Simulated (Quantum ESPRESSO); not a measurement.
# BeCdO2 (invented, CuAu-ordered zincblende type): band edges, effective masses and transport, part 2 of 7

Aim: where do the bands of BeCdO2 (invented, CuAu-ordered zincblende type) have their extrema, how heavy are electrons and holes, and what Seebeck coefficient follows?

Quantum ESPRESSO 7.5; DFT PBE, scalar-relativistic, plane waves, GBRV ultrasoft pseudopotentials.

So far, gap on the ground-state mesh (eV): step 2 (a first look on a coarse mesh) 0.812.

### Step 3. Relaxation

Band edges move by tens of meV for each per cent of volume, so cell and ions are relaxed before anything is read from the bands.

The input, relax.in:

```
 &control
    calculation='vc-relax',
    prefix='x',
    outdir='./tmp',
    pseudo_dir='./pseudo',
    tprnfor=.true.,
    tstress=.true.,
    forc_conv_thr=2.0d-05,
    etot_conv_thr=1.0d-07,
    nstep=40,
 /
 &system
    ibrav=0,
    nat=4,
    ntyp=3,
    ecutwfc=45.0,
    ecutrho=270.0,
    occupations='fixed',
    nbnd=16,
 /
 &electrons
    conv_thr=1.0d-11,
    mixing_beta=0.7,
    electron_maxstep=100,
 /
 &ions
 /
 &cell
    press_conv_thr=0.1,
 /
ATOMIC_SPECIES
 Be      9.0122  Be.upf
 Cd    112.4140  Cd.upf
 O      15.9990  O.upf
CELL_PARAMETERS angstrom
     3.223530000    0.000000000    0.000000000
     0.000000000    3.223530000    0.000000000
     0.000000000    0.000000000    4.558760000
ATOMIC_POSITIONS crystal
 Be     0.000000000   0.000000000   0.000000000
 Cd     0.500000000   0.500000000   0.500000000
 O      0.000000000   0.500000000   0.250000000
 O      0.500000000   0.000000000   0.750000000
K_POINTS automatic
 8 8 6 0 0 0
```

Run with:

```bash
> OMP_NUM_THREADS=1 mpirun -n 4 pw.x -nk 4 -in relax.in > relax.out
```

The program printed:

```text
[banner, memory and clock lines left out]
Program PWSCF v.7.5

     Message from routine setup:
     using ibrav=0 with symmetry is DISCOURAGED, use correct ibrav instead

     G-vector sticks info

     bravais-lattice index     =            0
     lattice parameter (alat)  =       6.0916  a.u.
     unit-cell volume          =     319.6736 (a.u.)^3
     number of atoms/cell      =            4
     number of atomic types    =            3
     number of electrons       =        28.00
     number of Kohn-Sham states=           16
     kinetic-energy cutoff     =      45.0000  Ry
     charge density cutoff     =     270.0000  Ry
     scf convergence threshold =      1.0E-11
     mixing beta               =       0.7000
     number of iterations used =            8  plain     mixing
     energy convergence thresh.=      1.0E-07
     force convergence thresh. =      2.0E-05
     press convergence thresh. =      1.0E-01
     Exchange-correlation= SLA  PW   PBE  PBE
                           (   1   4   3   4   0   0   0)
     nstep                     =           40

     celldm(1)=   6.091589  celldm(2)=   0.000000  celldm(3)=   0.000000
     celldm(4)=   0.000000  celldm(5)=   0.000000  celldm(6)=   0.000000

     crystal axes: (cart. coord. in units of alat)
               a(1) = (   1.000000   0.000000   0.000000 )
               a(2) = (   0.000000   1.000000   0.000000 )
               a(3) = (   0.000000   0.000000   1.414214 )

     reciprocal axes: (cart. coord. in units 2 pi/alat)
               b(1) = (  1.000000  0.000000  0.000000 )
               b(2) = (  0.000000  1.000000  0.000000 )
               b(3) = (  0.000000  0.000000  0.707107 )

     PseudoPot. # 1 for Be read from file:
     ./pseudo/Be.upf
     Pseudo is Ultrasoft, Zval =  4.0
     Using radial grid of  769 points,  6 beta functions with:
                l(1) =   0
                l(2) =   0
                l(3) =   0
                l(4) =   1
                l(5) =   1
                l(6) =   2
     Q(r) pseudized with 10 coefficients,  rinner =    1.000   1.000   1.000
                                                       1.000   1.000

     PseudoPot. # 2 for Cd read from file:
     ./pseudo/Cd.upf
     Pseudo is Ultrasoft + core correction, Zval = 12.0
     Using radial grid of  889 points,  6 beta functions with:
                l(1) =   0
                l(2) =   0
                l(3) =   1
                l(4) =   1
                l(5) =   2
                l(6) =   2
     Q(r) pseudized with  6 coefficients,  rinner =    1.000   1.000   1.000
                                                       1.000   1.000

     PseudoPot. # 3 for O  read from file:
     ./pseudo/O.upf
     Pseudo is Ultrasoft + core correction, Zval =  6.0
     Using radial grid of  737 points,  5 beta functions with:
                l(1) =   0
                l(2) =   0
                l(3) =   1
                l(4) =   1
[...]
Q(r) pseudized with  8 coefficients,  rinner =    0.900   0.900   0.900
                                                       0.900   0.900

     atomic species   valence    mass     pseudopotential
     Be                4.00     9.01220     Be( 1.00)
     Cd               12.00   112.41400     Cd( 1.00)
     O                 6.00    15.99900     O ( 1.00)

      8 Sym. Ops. (no inversion) found

   Cartesian axes

     site n.     atom                  positions (alat units)
         1        Be     tau(   1) = (   0.0000000   0.0000000   0.0000000  )
         2        Cd     tau(   2) = (   0.5000000   0.5000000   0.7071068  )
         3        O      tau(   3) = (   0.0000000   0.5000000   0.3535534  )
         4        O      tau(   4) = (   0.5000000   0.0000000   1.0606602  )

     number of k points=    60
                       cart. coord. in units 2pi/alat
        k(    1) = (   0.0000000   0.0000000   0.0000000), wk =   0.0052083
        k(    2) = (   0.0000000   0.0000000   0.1178511), wk =   0.0104167
        k(    3) = (   0.0000000   0.0000000   0.2357023), wk =   0.0104167
        k(    4) = (   0.0000000   0.0000000  -0.3535534), wk =   0.0052083
        k(    5) = (   0.0000000   0.1250000   0.0000000), wk =   0.0208333
        k(    6) = (   0.0000000   0.1250000   0.1178511), wk =   0.0416667
        k(    7) = (   0.0000000   0.1250000   0.2357023), wk =   0.0416667
        k(    8) = (   0.0000000   0.1250000  -0.3535534), wk =   0.0208333
        k(    9) = (   0.0000000   0.2500000   0.0000000), wk =   0.0208333
        k(   10) = (   0.0000000   0.2500000   0.1178511), wk =   0.0416667
        k(   11) = (   0.0000000   0.2500000   0.2357023), wk =   0.0416667
        k(   12) = (   0.0000000   0.2500000  -0.3535534), wk =   0.0208333
        k(   13) = (   0.0000000   0.3750000   0.0000000), wk =   0.0208333
        k(   14) = (   0.0000000   0.3750000   0.1178511), wk =   0.0416667
        k(   15) = (   0.0000000   0.3750000   0.2357023), wk =   0.0416667
        k(   16) = (   0.0000000   0.3750000  -0.3535534), wk =   0.0208333
[...]
Dense  grid:    24005 G-vectors     FFT dimensions: (  32,  32,  45)

     Smooth grid:    12949 G-vectors     FFT dimensions: (  27,  27,  40)

     Check: negative core charge=   -0.000001

     Initial potential from superposition of free atoms

     starting charge      27.4998, renormalised to      28.0000

     negative rho (up, down):  2.131E-02 0.000E+00
     Starting wfcs are   22 randomized atomic wfcs

     per-process dynamical memory:    36.6 Mb

     Self-consistent Calculation

     iteration #  1     ecut=    45.00 Ry     beta= 0.70
     Davidson diagonalization with overlap
     ethr =  1.00E-02,  avg # of iterations =  2.0

     negative rho (up, down):  2.141E-02 0.000E+00

     total energy              =    -207.31297145 Ry
     estimated scf accuracy    <       0.52285876 Ry

     iteration #  2     ecut=    45.00 Ry     beta= 0.70
     Davidson diagonalization with overlap
     ethr =  1.87E-03,  avg # of iterations =  3.0

     negative rho (up, down):  2.178E-02 0.000E+00

     total energy              =    -207.41426205 Ry
     estimated scf accuracy    <       0.86199424 Ry

     iteration #  3     ecut=    45.00 Ry     beta= 0.70
     Davidson diagonalization with overlap
     ethr =  1.87E-03,  avg # of iterations =  2.0

     negative rho (up, down):  2.201E-02 0.000E+00

     total energy              =    -207.56396108 Ry
     estimated scf accuracy    <       0.00380881 Ry

     iteration #  4     ecut=    45.00 Ry     beta= 0.70
     Davidson diagonalization with overlap
[...]
Dense  grid:    22337 G-vectors     FFT dimensions: (  30,  30,  50)

     Smooth grid:    12143 G-vectors     FFT dimensions: (  25,  25,  40)

     Check: negative core charge=   -0.000002

     Initial potential from superposition of free atoms

     starting charge      27.4998, renormalised to      28.0000

[...]
Starting wfcs are   22 randomized atomic wfcs

     per-process dynamical memory:    52.1 Mb

     Self-consistent Calculation

[...]
total energy              =    -207.76209124 Ry
[...]
iteration #  6     ecut=    45.00 Ry     beta= 0.70
     Davidson diagonalization with overlap
     ethr =  1.00E-06,  avg # of iterations =  2.0

[...]
total energy              =    -207.76210501 Ry
     estimated scf accuracy    <       0.00004430 Ry

     iteration #  7     ecut=    45.00 Ry     beta= 0.70
     Davidson diagonalization with overlap
     ethr =  1.58E-07,  avg # of iterations =  3.0

[...]
total energy              =    -207.76211509 Ry
     estimated scf accuracy    <       0.00000139 Ry

     iteration #  8     ecut=    45.00 Ry     beta= 0.70
     Davidson diagonalization with overlap
     ethr =  4.96E-09,  avg # of iterations =  5.8

     negative rho (up, down):  2.226E-02 0.000E+00

     total energy              =    -207.76211684 Ry
     estimated scf accuracy    <       0.00000035 Ry

     iteration #  9     ecut=    45.00 Ry     beta= 0.70
     Davidson diagonalization with overlap
     ethr =  1.25E-09,  avg # of iterations =  2.0

     negative rho (up, down):  2.226E-02 0.000E+00

     total energy              =    -207.76211687 Ry
     estimated scf accuracy    <       0.00000003 Ry

     iteration # 10     ecut=    45.00 Ry     beta= 0.70
     Davidson diagonalization with overlap
     ethr =  9.61E-11,  avg # of iterations =  3.2

     negative rho (up, down):  2.226E-02 0.000E+00

     total energy              =    -207.76211688 Ry
     estimated scf accuracy    <          3.1E-10 Ry

     iteration # 11     ecut=    45.00 Ry     beta= 0.70
     Davidson diagonalization with overlap
     ethr =  1.10E-12,  avg # of iterations =  6.0

     negative rho (up, down):  2.226E-02 0.000E+00

     total energy              =    -207.76211688 Ry
     estimated scf accuracy    <          2.2E-11 Ry

     iteration # 12     ecut=    45.00 Ry     beta= 0.70
     Davidson diagonalization with overlap
     ethr =  1.00E-13,  avg # of iterations =  2.7

     negative rho (up, down):  2.226E-02 0.000E+00

     total energy              =    -207.76211688 Ry
     estimated scf accuracy    <          1.2E-11 Ry

     iteration # 13     ecut=    45.00 Ry     beta= 0.70
     Davidson diagonalization with overlap
     ethr =  1.00E-13,  avg # of iterations =  1.4

     negative rho (up, down):  2.226E-02 0.000E+00

     End of self-consistent calculation

[...]
k = 0.0000 0.2673-0.3310 (  1516 PWs)   bands (ev):

[...]
k = 0.0000 0.4009-0.3310 (  1514 PWs)   bands (ev):

[...]
k =-0.0000-0.5346 0.0000 (  1508 PWs)   bands (ev):

[...]
k =-0.0000-0.5346 0.1103 (  1524 PWs)   bands (ev):

[...]
k =-0.0000-0.5346 0.2206 (  1528 PWs)   bands (ev):

[...]
k =-0.0000-0.5346-0.3310 (  1512 PWs)   bands (ev):

[...]
k = 0.1336 0.1336-0.3310 (  1532 PWs)   bands (ev):

[...]
k = 0.1336 0.2673-0.3310 (  1526 PWs)   bands (ev):

[...]
k = 0.1336 0.4009-0.3310 (  1512 PWs)   bands (ev):

[...]
k = 0.1336-0.5346 0.1103 (  1526 PWs)   bands (ev):

[...]
k = 0.1336-0.5346 0.2206 (  1522 PWs)   bands (ev):

[...]
k = 0.1336-0.5346-0.3310 (  1512 PWs)   bands (ev):

[...]
k = 0.2673 0.2673 0.1103 (  1524 PWs)   bands (ev):

[...]
k = 0.2673 0.2673 0.2206 (  1531 PWs)   bands (ev):

[...]
k = 0.2673 0.2673-0.3310 (  1526 PWs)   bands (ev):

[...]
k = 0.2673 0.4009 0.0000 (  1531 PWs)   bands (ev):

[...]
k = 0.2673 0.4009 0.1103 (  1525 PWs)   bands (ev):

[...]
k = 0.2673 0.4009 0.2206 (  1536 PWs)   bands (ev):

[...]
k = 0.2673 0.4009-0.3310 (  1532 PWs)   bands (ev):

[...]
k = 0.2673-0.5346 0.0000 (  1532 PWs)   bands (ev):

[...]
k = 0.2673-0.5346 0.1103 (  1528 PWs)   bands (ev):

[...]
k = 0.2673-0.5346 0.2206 (  1530 PWs)   bands (ev):

[...]
k = 0.2673-0.5346-0.3310 (  1536 PWs)   bands (ev):

[...]
k = 0.4009 0.4009 0.0000 (  1520 PWs)   bands (ev):

[...]
k = 0.4009 0.4009 0.1103 (  1520 PWs)   bands (ev):

[...]
k = 0.4009 0.4009 0.2206 (  1536 PWs)   bands (ev):

[...]
k = 0.4009 0.4009-0.3310 (  1546 PWs)   bands (ev):

[...]
k = 0.4009-0.5346 0.0000 (  1524 PWs)   bands (ev):

[...]
k = 0.4009-0.5346 0.1103 (  1522 PWs)   bands (ev):

[...]
k = 0.4009-0.5346 0.2206 (  1538 PWs)   bands (ev):

[...]
k = 0.4009-0.5346-0.3310 (  1556 PWs)   bands (ev):

[...]
k =-0.5346-0.5346 0.0000 (  1528 PWs)   bands (ev):

   -90.0506  -8.9450  -8.9450  -0.1591   0.5882   0.5882   0.6991   1.5082
     3.5310   4.5515   4.7417   5.7278   5.7278   6.1739  12.8306  12.8306

          k =-0.5346-0.5346 0.1103 (  1532 PWs)   bands (ev):

   -90.0506  -8.9471  -8.9471  -0.1413   0.6398   0.6398   0.7534   1.5053
     3.4083   4.6392   4.6563   5.5587   5.5587   6.1611  13.2070  13.2070

          k =-0.5346-0.5346 0.2206 (  1528 PWs)   bands (ev):

   -90.0506  -8.9512  -8.9512  -0.1044   0.7493   0.7493   0.8719   1.4969
     3.2068   4.4265   4.8204   5.2358   5.2358   6.1402  14.0785  14.0785

          k =-0.5346-0.5346-0.3310 (  1528 PWs)   bands (ev):

   -90.0506  -8.9533  -8.9533  -0.0853   0.8078   0.8078   0.9374   1.4908
     3.1188   4.3158   4.8890   5.0794   5.0794   6.1315  14.6430  14.6430

     highest occupied, lowest unoccupied level (ev):     7.7038    8.5999

!    total energy              =    -207.76211688 Ry
     estimated scf accuracy    <          7.1E-14 Ry

     The total energy is the sum of the following terms:
     one-electron contribution =     -49.86608434 Ry
     hartree contribution      =      42.76542067 Ry
     xc contribution           =     -59.19713018 Ry
     ewald contribution        =    -141.46432303 Ry

     convergence has been achieved in  13 iterations

     negative rho (up, down):  2.226E-02 0.000E+00

     Forces acting on atoms (cartesian axes, Ry/au):

     atom    1 type  1   force =     0.00000000    0.00000000    0.00000000
     atom    2 type  2   force =     0.00000000    0.00000000    0.00000000
     atom    3 type  3   force =     0.00000000    0.00000000   -0.00000851
     atom    4 type  3   force =     0.00000000    0.00000000    0.00000851

     Total force =     0.000012     Total SCF correction =     0.000000

     Computing stress (Cartesian axis) and pressure

     negative rho (up, down):  2.226E-02 0.000E+00
          total   stress  (Ry/bohr**3)                   (kbar)     P=        3.00
   0.00002484   0.00000000   0.00000000            3.65        0.00        0.00
   0.00000000   0.00002484   0.00000000            0.00        3.65        0.00
   0.00000000   0.00000000   0.00001154            0.00        0.00        1.70

     XML data file, charge density, pseudopotentials, collected wavefunctions
```

It took 85 s on 4 MPI ranks of Arm Neoverse V2, shared host; peak memory 0.08 GiB.

The steps of the relaxation:

| step | energy less that of the first step (eV) | largest force (eV/Å) | volume (Å³) |
| --- | --- | --- | --- |
| 1 | 0.0000 | 6.7718 | 47.37 |
| 2 | -1.4809 | 3.1803 | 51.61 |
| 3 | -2.2035 | 1.2934 | 50.30 |
| 4 | -2.5308 | 0.8457 | 46.23 |
| 5 | -2.5802 | 0.3437 | 45.77 |
| 6 | -2.6139 | 0.0654 | 44.36 |
| 7 | -2.6251 | 0.0655 | 44.15 |
| 8 | -2.6376 | 0.0503 | 44.10 |
| 9 | -2.6488 | 0.0280 | 44.13 |
| 10 | -2.6510 | 0.0025 | 44.23 |
| 11 | -2.6510 | 0.0007 | 44.26 |
| 12 | -2.6510 | 0.0002 | 44.27 |
| 13 | -2.6433 | 0.0002 | 44.27 |

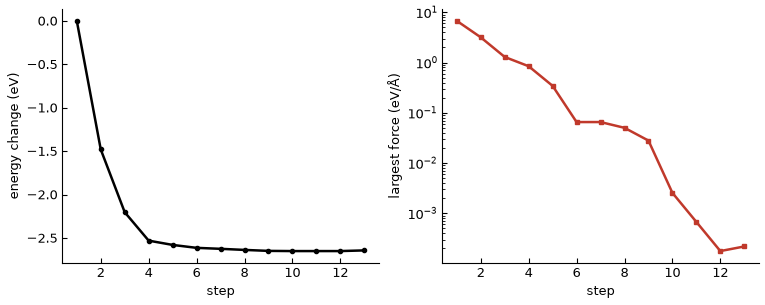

Energy and largest force along the relaxation.

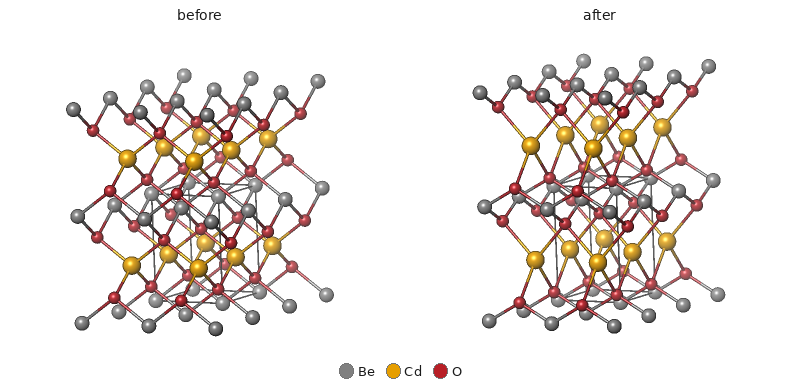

The structure before and after the relaxation, drawn at the same scale.

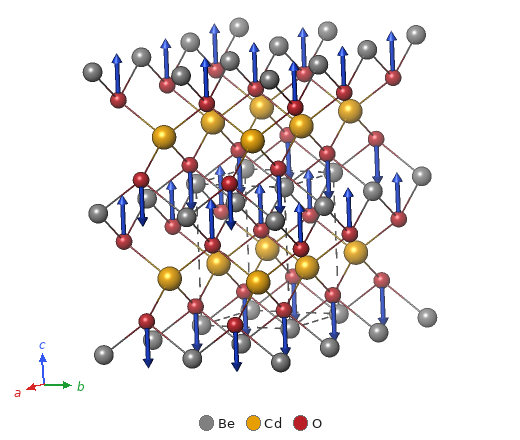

Displacements in the relaxation, exaggerated, measured against the changing cell; the longest in the cell stands for 0.38 Å. 3×2×2 cells are drawn. Some periodic images of atoms are drawn too.

| conventional cell, symmetrised | before | after | change |
| --- | --- | --- | --- |
| a (Å) | 3.224 | 3.015 | -6.5 % |
| b (Å) | 3.224 | 3.015 | -6.5 % |
| c (Å) | 4.559 | 4.870 | +6.8 % |
| volume (Å³/atom) | 11.84 | 11.07 | -6.6 % |

The atoms that moved most (Å, as changes of fractional coordinates times the final cell):

| atom | dx | dy | dz | length |
| --- | --- | --- | --- | --- |
| O4 | 0.000 | 0.000 | 0.383 | 0.383 |
| O3 | 0.000 | 0.000 | -0.383 | 0.383 |

This step gave:

```
free energy                  : -2826.7476 eV
energy per atom              : -706.6869 eV
volume per atom              : 11.07 Å³
pressure                     : 0.3 GPa
gap on the ground-state mesh : 0.8961 eV
```

The relaxation ends with a largest force of 2.2e-4 eV/Å.

(Part 2 of 7 ends here.)

[Launcher and loader lines and one remark on files are left out of these logs.]

[Logs are printed without paths, hosts, clocks, repeated set-up lines and the standing remarks that a program may print on its own settings, such as how far it seeks lower states.]

[Hosts, paths, dates, database ids (printed as entryN), source tags and the programs' standing remarks are cut or masked in the printed files.]
